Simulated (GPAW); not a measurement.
Consider zinc-blende (ZnS)1-x(CdS)x, x = 0.875.

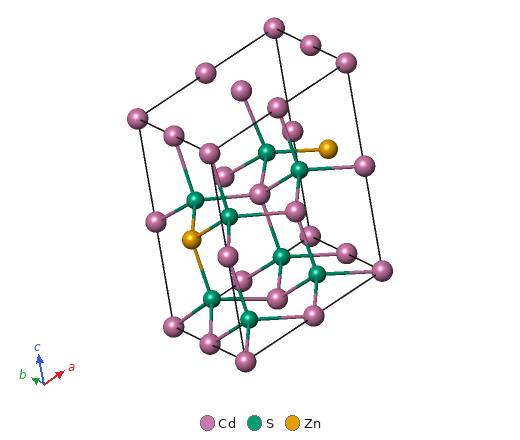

The structure (cadmium pink, sulfur teal, zinc orange). Bonds to atoms that aren't drawn are left out. Some periodic images of atoms are drawn too.

```xyz
16
Lattice="0.0000 5.7687 5.7687 5.7687 0.0000 5.7687 5.7687 5.7687 0.0000" Properties=species:S:1:pos:R:3 pbc="T T T"
Cd   11.5261   11.5244   11.5296
S     1.4413    1.4394    1.4320
Cd    8.6500    2.9058    5.7624
S     4.3994    4.2527    1.5138
Cd    8.6452    5.7699    2.9010
S     4.4088    1.5108    4.2447
Zn    5.7678    8.6554    8.6486
S     7.1293    4.2571    4.2528
Cd    5.7722    2.8823    8.6448
S     1.4504    4.3181    4.3193
Cd    8.6606    5.7740    8.6410
S     4.3336    7.2164    4.3294
Cd    8.6641    8.6310    5.7640
S     4.3245    4.3283    7.2132
Cd    5.7867    5.7739    5.7784
S     7.1425    7.2906    7.2886
```

Absorber: atom 2, with 1 Cd at 2.50 Å and 3 Cd at 2.51 Å (tetrahedral). Method: GPAW, PBE, excited-electron core hole (neutral cell), 16-atom cell with 8.2 Å between holes, 4×4×4 k points, dipole transitions, Gaussian full width 0.9 eV up to 4 eV, rising linearly to 3.5 eV at 25 eV.

Where do the maxima of the S K edge fall?

Main maxima up to 24 eV above the zero (height): 3.2 eV (2.12), 6.2 eV (1.86) and 14.4 eV (1.36). A K edge sees empty p states on the absorber. The total-energy difference is 2483.65 eV. One term is added: -16.94 eV, since the hole is spin-paired here and a spin-polarised one costs that much less in the free atom (computed apart). The photon energy is then 2466.71 eV. The functional leaves an error of a few eV in such absolute values.

The S K spectrum (energy from the bottom of the conduction band, which holds the excited electron; intensity scaled to a mean of 1 over the first 20 eV):

```
E (eV)  intensity
  -2.0       0.00
  -0.5       0.00
   1.0       0.20
   2.5       1.60
   4.0       1.71
   5.5       1.32
   7.0       1.37
   8.5       0.85
  10.0       0.48
  11.5       0.54
  13.0       1.07
  14.5       1.35
  16.0       1.05
  17.5       0.72
  19.0       0.66
  20.5       0.76
  22.0       0.86
  23.5       1.05
  25.0       1.26
  26.5       1.25
  28.0       1.11
  29.5       1.04
```

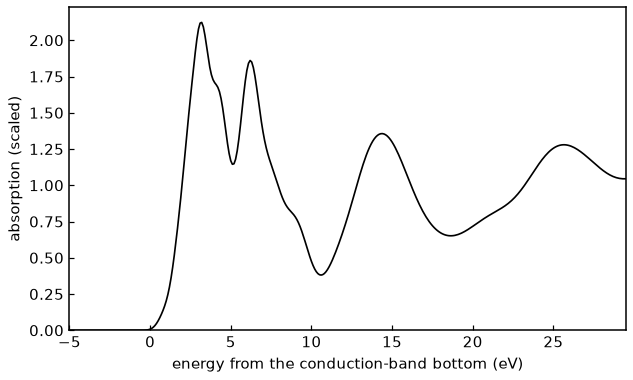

The S K edge.

The mesh is coarse (0.24 Å⁻¹ between points), so small maxima may be mesh ripples. Lifetime broadening is put in by hand, and intensities beyond about 20 eV depend on it and on the partial waves.

Measured cost of the runs behind these results (GPAW, PBE, ZnCd7S8, 16 atoms, k-mesh 3×3×3, cutoff 400 eV), all on 4 MPI ranks of Arm Neoverse V2, shared host:

| run | spectrum's k-mesh | empty bands | core hole | wall time |
| --- | --- | --- | --- | --- |
| SCF | – | – | – | 79 s |
| core-level spectrum | 4×4×4 | 196 | XCH | 9.4 min |

[Banner, clock and machine lines of the logs are left out without a mark of their own.]

[Logs are printed without paths, hosts, clocks, repeated set-up lines and the standing remarks that a program may print on its own settings, such as how far it seeks lower states.]

[Hosts, paths, dates, database ids (printed as entryN), source tags and the programs' standing remarks are cut or masked in the printed files.]

[Lists of maxima count a maximum above −3 eV only where it reaches 4 % of the highest in the window and stands out from its surroundings by 2 % of it (1.5 % where it reaches 55 %); shoulders and weaker maxima are passed over, and of the rest the first, up to two pre-edge ones and the few strongest are named.]
